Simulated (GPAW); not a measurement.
**CrTe2 (2H monolayer): changed settings of a GW run in GPAW**

What do changed inputs do to GW on CrTe2 (2H monolayer)?

Calculated with GPAW 26.7.0; PBE and many-body steps on it, plane waves.

## Step 1: The starting structure

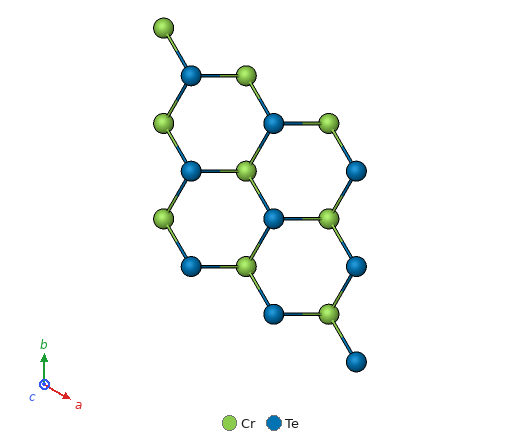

The starting structure, seen from above (chromium green, tellurium blue). 3×3×1 cells are drawn.

The cell holds 3 atoms: 1 Cr and 2 Te. Cell: a = 3.469 Å, b = 3.469 Å, c = 14.600 Å, α = 90.0°, β = 90.0°, γ = 120.0°. Vacuum lies along c.

Structure file:

```cif
data_structure
_symmetry_space_group_name_H-M 'P 1'
_symmetry_Int_Tables_number 1
_cell_length_a 3.4691
_cell_length_b 3.4691
_cell_length_c 14.6000
_cell_angle_alpha 90.000
_cell_angle_beta 90.000
_cell_angle_gamma 120.000
_cell_volume 152.17
loop_
_atom_site_label
_atom_site_type_symbol
_atom_site_fract_x
_atom_site_fract_y
_atom_site_fract_z
_atom_site_occupancy
Cr1 Cr 0.33333 0.66667 0.50000 1
Te2 Te 0.66667 0.33333 0.61678 1
Te3 Te 0.66667 0.33333 0.38322 1
```

The structure was relaxed with PBE. The runs that relaxed it are not among those shown. Spin-orbit coupling is left out unless a step names it.

## Step 2: Base

This step: GPAW 26.7.0; G0W0 on PBE, plane waves, PAW.

G0W0 replaces the xc potential by the self-energy, built once from these orbitals. Only a window of levels is corrected, while the sums run over the empty bands that the input names.

File run.py:

```python
import json
import numpy as np
from gpaw.mpi import world
from gpaw.response.g0w0 import G0W0

gw = G0W0('full.gpw',
    filename='gw',
    kpts=[0, 9],
    bands=(7, 11),
    ecut=24,
    nbands=40,
    truncation='2D',
    integrate_gamma='sphere',
    q0_correction=True,
    frequencies={'type': 'nonlinear', 'domega0': 0.15, 'omega2': 15.0},
    eta=0.1,
    nblocksmax=True)
gw.calculate()
res = {mode: {k: v for k, v in r.items() if k != 'sigma_eskwn'}
       for mode, r in gw.all_results.items()}

if world.rank == 0:
    with open('result.json', 'w') as f:
        json.dump(res, f, default=lambda x: x.tolist())
```

Command:

```console
> mpirun -n 4 gpaw python run.py
```

Numbers of over 12 decimals in the logs are rounded to 6 here.

Log:

```text
Using integrator: PointIntegrator
NonLinearFrequencyDescriptor(from 0.000 to 31.339 eV, 113 points)
Nonperiodic BCs:  [False False  True]
Using integrator: PointIntegrator
NonLinearFrequencyDescriptor(from 0.000 to 31.339 eV, 113 points)
Nonperiodic BCs:  [False False  True]
Applying analytical 2D correction to W:
    Evaluating Gamma point contribution to W on a 13x13x1 grid
  ___  _ _ _
 |   || | | |
 | | || | | |
 |__ ||_____|
 |___|

BZ k-points: Symmetries present (total): 12

  [... matrices ...]
144 k-points: 12 x 12 x 1 Monkhorst-Pack grid + [1/24,1/24,0.000000]
19 k-points in the irreducible part of the Brillouin zone
       k-points in crystal coordinates                weights
   0:    -0.00000000   -0.00000000    0.00000000          1/144
   1:     0.08333333   -0.00000000    0.00000000          6/144
   2:     0.16666667   -0.08333333    0.00000000          6/144
   3:     0.16666667   -0.00000000    0.00000000          6/144
   4:     0.25000000   -0.08333333    0.00000000         12/144
   5:     0.25000000   -0.00000000    0.00000000          6/144
   6:     0.33333333   -0.16666667    0.00000000          6/144
   7:     0.33333333   -0.08333333    0.00000000         12/144
   8:     0.33333333   -0.00000000    0.00000000          6/144
   9:     0.33333333    0.33333333    0.00000000          2/144
          ...
  18:     0.50000000    0.50000000    0.00000000          3/144

Distributing spins, k-points and bands (1 x 2 x 4) over 1 process
Number of blocks: 4

Quasi particle states:
k-points (IBZ indices): [0, 9]
Band range: (7, 11)
  [... matrices ...]
Computational parameters:
Plane wave cut-off: 24 eV
Number of bands: 40
Coulomb cutoff: 2D
Broadening: 0.1 eV

fxc modes: GW
Kernel: RPA
Using full-frequency real axis integration
Summing all q:

Calculating screened Coulomb potential
2D Coulomb truncation
NonLinearFrequencyDescriptor(from 0.000 to 31.339 eV, 113 points)
Removing empty qpoint cache files...

Calculating chi0 body with:
    Ground state adapter containing:
    Number of spins: 1
    Number of kpoints: 144
    Number of irreducible kpoints: 19
    Number of completely occupied states: 9
    Number of partially occupied states: 9
    Occupied states memory: 3.20361328125 M / cpu

    Linear response parametrization:
    q_c: [-2.0816681711721685e-17, -2.0816681711721685e-17, 0.0]
    Number of frequency points: 113
    Planewave cutoff: 24.0
    Number of bands: 40
    Number of planewaves: 53
    Broadening (eta): 0.1
    comm.size: 4
    kncomm.size: 1
    blockcomm.size: 4

    Memory estimate of potentially large arrays:
        chi0_wGG: 1.210850 M / cpu
Integrating chi0 body.

Symmetries of q_c:
    Direct symmetries (Uq -> q): 12
    Indirect symmetries (TUq -> q): 12
In total 24 allowed symmetries.

  [... matrices ...]
19 groups of equivalent kpoints. 86.805556% reduction.

Integral kind: spectral function
Integrating chi0 head and wings.

Symmetries of q_c:
    Direct symmetries (Uq -> q): 12
    Indirect symmetries (TUq -> q): 12
In total 24 allowed symmetries.

  [... matrices ...]
19 groups of equivalent kpoints. 86.805556% reduction.

Integral kind: spectral function wings

Calculating chi0 body with:
    Ground state adapter containing:
    Number of spins: 1
    Number of kpoints: 144
    Number of irreducible kpoints: 19
    Number of completely occupied states: 9
    Number of partially occupied states: 9
[... the further q-points ...]

Results:
f:      Occupation numbers
eps:     KS-eigenvalues [eV]
vxc:     KS vxc [eV]
exx:     Exact exchange [eV]
sigma:   Self-energies [eV]
dsigma:  Self-energy derivatives
Z:       Renormalization factors
qp:      QP-energies [eV]

k-point 0 (0): (-0.000, -0.000, 0.000)                GW
band       f     eps     vxc     exx   sigma  dsigma       Z      qp
                                                                   GW
   7   1.000   0.270 -23.029 -23.412   2.078  -0.545   0.647   1.367
   8   1.000   0.628 -21.969 -22.065   1.607  -0.594   0.627   1.575
   9   0.000   4.057 -17.789 -13.242  -2.612  -0.455   0.687   5.387
  10   0.000   4.057 -17.789 -13.242  -2.612  -0.455   0.687   5.387

k-point 1 (9): (0.333, 0.333, 0.000)                GW
band       f     eps     vxc     exx   sigma  dsigma       Z      qp
                                                                   GW
   7   1.000  -0.349 -18.690 -20.392   2.773  -0.555   0.643   0.340
   8   1.000   0.899 -23.475 -22.756   1.006  -0.592   0.628   1.983
   9   0.000   1.426 -24.641 -19.768  -2.455  -0.634   0.612   2.907
  10   0.000   2.162 -22.431 -17.448  -2.723  -0.540   0.649   3.630
```

It took 2 min on 4 MPI ranks of Arm Neoverse V1, shared host; peak memory 2.2 GiB.

Numbers from this step:

```
G0W0 gap on the points computed              : 0.9236 eV
least direct G0W0 gap on the computed points : 0.9236 eV
Z at the valence top                         : 0.6283
Z at the conduction bottom                   : 0.6121
starting gap on the mesh                     : 0.5275 eV
k of the valence top                         : 0.3333, 0.3333, 0
k of the conduction bottom                   : 0.3333, 0.3333, 0
```

The gap on the mesh goes from 0.53 eV to 0.92 eV, a correction of +0.40 eV.

## Step 3: Point outside the list

Edit run.py of step 2 so:

```diff
@@ -7,6 +7,6 @@
     filename='gw',
-    kpts=[0, 9],
+    kpts=[24],
     bands=(7, 11),
-    ecut=24,
-    nbands=40,
+    ecut=32,
+    nbands=62,
     truncation='2D',
```

Command:

```console
> mpirun -n 4 gpaw python run.py
```

Log:

```text
Using integrator: PointIntegrator
NonLinearFrequencyDescriptor(from 0.000 to 39.532 eV, 127 points)
Nonperiodic BCs:  [False False  True]
Using integrator: PointIntegrator
NonLinearFrequencyDescriptor(from 0.000 to 39.532 eV, 127 points)
Nonperiodic BCs:  [False False  True]
Applying analytical 2D correction to W:
    Evaluating Gamma point contribution to W on a 13x13x1 grid
  ___  _ _ _
 |   || | | |
 | | || | | |
 |__ ||_____|
 |___|

--- the script ended with ---
IndexError: index 24 is out of bounds for axis 0 with size 19
```

Run time: 13 s. Hardware: 4 MPI ranks; peak memory 0.75 GiB.

The run stopped with an error after 13 s.

The program's words: IndexError: index 24 is out of bounds for axis 0 with size 19

The fault put into this input: point outside the list.

## Step 4: Side by side

Times are wall times on 4 MPI ranks of Arm Neoverse V1, shared host, good to a factor of about two.

| run | mesh | bands | screening cutoff (eV) | DFT gap (eV) | gap on the mesh (eV) | direct (eV) | time |
| --- | --- | --- | --- | --- | --- | --- | --- |
| base | 12×12×1 | 40 | 24 | 0.527 | 0.924 | 0.924 | 2 min |

## Step 5: Results

```
base         : 0.924 eV
known limits : not at the basis limit; no spin polarisation; d states lean on the start; no spin-orbit coupling
```

In words: Bands and cutoff are finite, so the gap is not at the basis limit. The miss can reach some tenths of an eV and take either sign; the mesh is an error of its own. These stock PAW sets were not made for GW; the filled d or f shell of Te lies in the frozen core, which bears on start and correction. In the G0W0 run levels were corrected at 2 k points alone, so a gap called «on the mesh» is the least over those, and an edge elsewhere would be missed. Mesh or cutoff lie under what a gap needs, so these runs test behaviour and cost; their gaps are not to be quoted. The runs have no spin polarisation. For a closed low-spin shell that is the natural state; where a d or f shell is open it is a constraint, and the gap is then not the crystal's own. With d states at the gap, one-shot GW leans hard on its start. The many-body steps are scalar-relativistic: spin-orbit coupling is not in them.

[Paths, hosts, dates, memory and timing lines, banners, echoed tables and standing remarks are left out of the program output.]

[Logs are printed without paths, hosts, clocks, repeated set-up lines and the standing remarks that a program may print on its own settings, such as how far it seeks lower states.]

[Runs of the session that timed out or met a known fault of the program may be left out.]

[Hosts, paths, dates, database ids (printed as entryN), source tags and the programs' standing remarks are cut or masked in the printed files.]
